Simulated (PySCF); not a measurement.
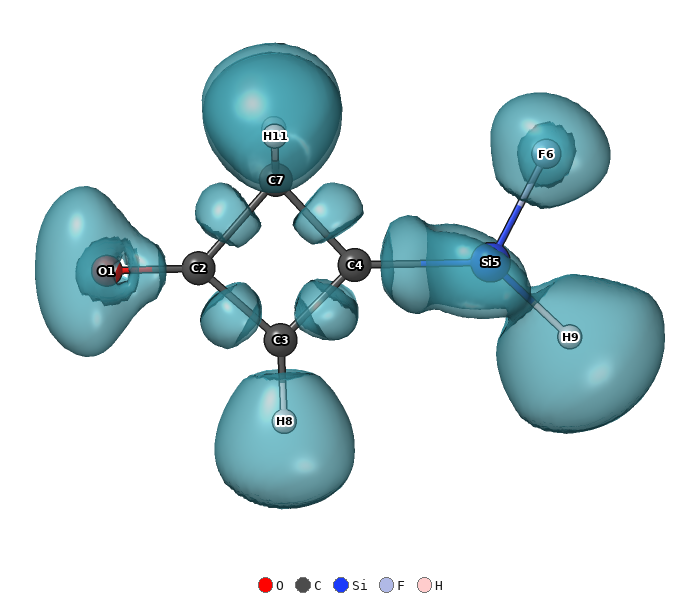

Figure. C$_{4}$H$_{4}$FOSi (SMILES O=C1C=C([SiH]F)C1) (doublet). Isosurface of the electron localisation function at 0.75 (cyan), seen across its widest extent. Core shells and regions of very low density are left out.

Geometry: GFN2-xTB.

These are results of UKS B3LYP, pcH-1 on C F H O Si, non-relativistic, mean-field spin-orbit, GIAO (PySCF), not measurements.

```xyz
11

O    -2.9105    0.6538   -0.0054
C    -1.7463    0.3312   -0.0428
C    -0.9581   -0.7069   -0.6536
C     0.2338   -0.2252   -0.1227
Si    1.9583   -0.7059   -0.1979
F     3.0366    0.1905    0.5909
C    -0.4685    0.9327    0.5922
H    -1.1910   -1.5433   -1.2859
H     2.7013   -1.7607   -0.8273
H    -0.2093    1.9315    0.2468
H    -0.4410    0.9050    1.6797
```

Question: Where are the electrons localised?

Answer: The ELF exceeds this value in four regions between bonded C–C atoms (shared pairs), three regions around hydrogen nuclei, one region on O in which the atom's valence shell and bonds are merged, one region wrapped around F (its lone pairs, merged into a ring or cap) and one joined region spread over several atoms (H, Si), in which their bonds and any lone pairs are merged. Along the contacts the grid gives the following. C–O (1.21 Å): the ELF peaks at about 0.85 between the atoms (a multiple bond). C–C (1.39 Å): the ELF peaks at about 0.95 between the atoms, as expected for localised, covalent bonding.

The PySCF run behind this (11 atoms in its input) took 59 s (wall time) on one thread of Arm Neoverse V1, with a peak memory of 0.78 GiB. The host was shared, so the time is rough.
